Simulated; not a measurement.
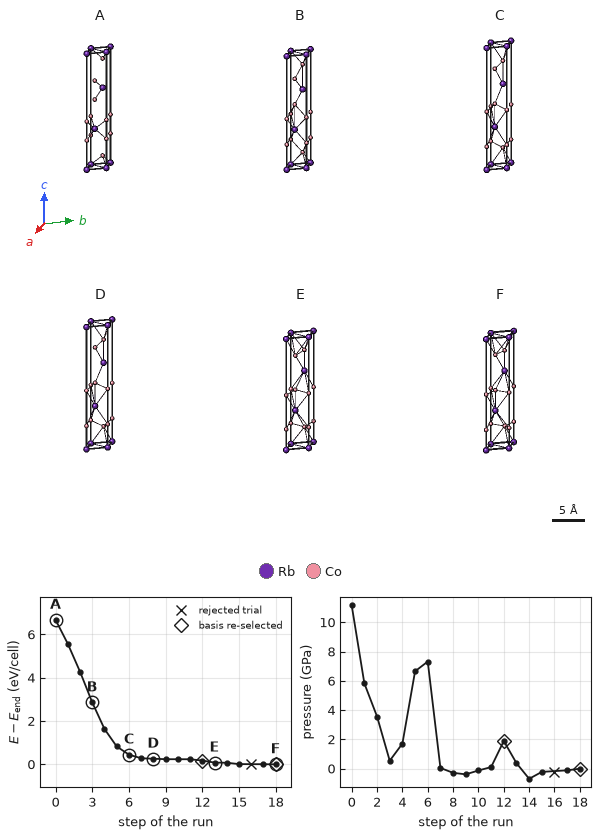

Frames of a relaxation of crystalline RbCo$_{2}$ (built on the 3R molybdenite_160 type) (coarse preliminary run), marked on the history of the run. The picture is a ball-and-stick view of the conventional cell (3 times the calculation's cell), seen slightly off an axis. Lengths and directions refer to the drawn axes.

Case: 3R molybdenite type (R3m, No. 160).

The calculation used DFT PBE, scalar-relativistic, plane waves, PAW.

Input
```yaml
crystal:
  lattice:
    - [1.6203142468, 0.9354888666, 6.2736115072]
    - [-1.6203142468, 0.9354888666, 6.2736115072]
    - [0.0, -1.8709777331, 6.2736115072]
  atoms:
    - { symbol: Rb, position: [0.0, 0.0, 0.0] }
    - { symbol: Co, position: [0.7484, 0.7484, 0.7484], spin: 1.39 }
    - { symbol: Co, position: [0.5849, 0.5849, 0.5849], spin: 1.37 }
basis:
  ecutwfc: 420
kpoints:
  mp_grid: { grid: [6, 6, 6] }
hamiltonian:
  xc: pbe
scf:
  occupations: { method: gaussian, width: 0.1 }
  lower_state_search: "off"
output:
  forces: true
  stress: true
  eigenvalues: true
  populations: true
magnetization:
  spin_polarized: true
relax:
  adjacent_minimum: "off"
  f_tol: 0.04
  max_steps: 70
  cell: { stress_tol: 0.4 }
```

Launched with:
```bash
dft run input.yaml --threads 1 --pin off --max-ram 2560MiB --backend cpu --events-out ev --progress --plain --runs-dir out
```

Question: What happens along the run?

Answer: Over 15 accepted moves (18 points after the start) the energy falls by 6.674 eV per cell of the calculation. Largest force component: 2.9 eV/Å at the start, 0.0068 eV/Å at the end. The pressure goes from 11.16 to 0.00 GPa. The line search rejected the trial step at point 16 of the run, counted from 0. At 2 points the geometry stayed and the basis and grid were re-selected for the new cell (energy shift of 61.4 meV per cell of the calculation at most each time). The atom that moves furthest relative to the cell is Co3 (1.46 Å along +c). Largest moves by element: Co 1.46 Å, Rb 0.12 Å. Cell: a = b 3.241 → 3.790 Å (+16.9 %), c 18.821 → 18.019 Å (−4.3 %). Volume +30.9 %. Among the contacts that change: Co2–Co3 3.704 → 2.203 Å, Rb1–Co2 4.735 → 3.303 Å, Rb1–Co3 5.091 → 3.678 Å, Rb1–Co3 (another image) 2.423 → 3.753 Å. New near contacts form: Co2–Co3 (3.70 → 2.20 Å), Rb1–Co2 (4.74 → 3.30 Å), Rb1–Co3 (5.09 → 3.68 Å). Among the angles between lasting bonds that change: Rb1–Co3–Rb1 84.0° → 60.6°, Rb1–Co2–Rb1 84.0° → 66.0°. The space group stays R3m (No. 160). The run took 6.5 min on 1 thread of Arm Neoverse V1, on a shared host, peak memory 0.45 GiB. Energy changes below include the shifts from bases selected anew. From step 0 to 3: Co atoms move most (0.57 Å), volume −2.0 %, energy −3.815 eV per cell of the calculation. From step 3 to 6: Co atoms move most (0.62 Å), volume +13.0 %, energy −2.410 eV per cell of the calculation. From step 6 to 8: Co3 moves most (0.03 Å), volume +11.6 %, energy −0.189 eV per cell of the calculation. From step 8 to 13: Co3 moves most (0.19 Å), volume +3.2 %, energy −0.179 eV per cell of the calculation. From step 13 to 18: Co3 moves most (0.13 Å), volume +2.6 %, energy −80.7 meV per cell of the calculation.
